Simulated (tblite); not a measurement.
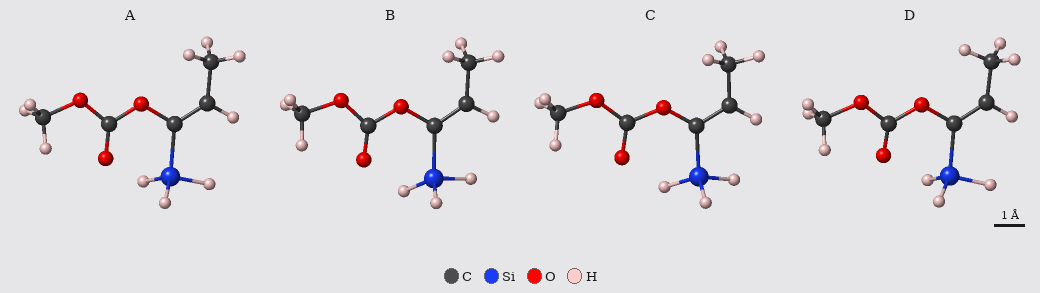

4 geometries from one relaxation of C5H10O3Si, in shuffled order. The picture is a ball-and-stick view, seen at a tilt.

The calculation used GFN2-xTB geometry optimisation, gas phase (tblite 0.8.0). 

Q: Put them in the order of the run, from the start to the converged end.

A: C, B, A, D. They are steps 0, 19, 49, 96, at +100.1 kJ/mol, +11.5 kJ/mol, +2.43 kJ/mol relative to the last. Over 96 geometry steps the energy falls by 100.1 kJ/mol. The atom that moves furthest after the best rigid fit is an H atom (0.92 Å). Largest moves by element: H 0.92 Å, Si 0.32 Å, C 0.27 Å, O 0.23 Å. Among the contacts that change: O–Si 2.829 → 2.464 Å, C–O 1.262 → 1.208 Å, C–O 1.361 → 1.310 Å, C–O 1.382 → 1.331 Å. Among the angles between lasting bonds that change: O–C–O 120.4° → 109.6°, C–O–C 127.6° → 117.2°, C–O–C 125.1° → 116.3°. Groups turn about C–C by about 35°, C–Si by about 30°. Cost: 2.5 s on 1 thread of AMD EPYC (shared host).
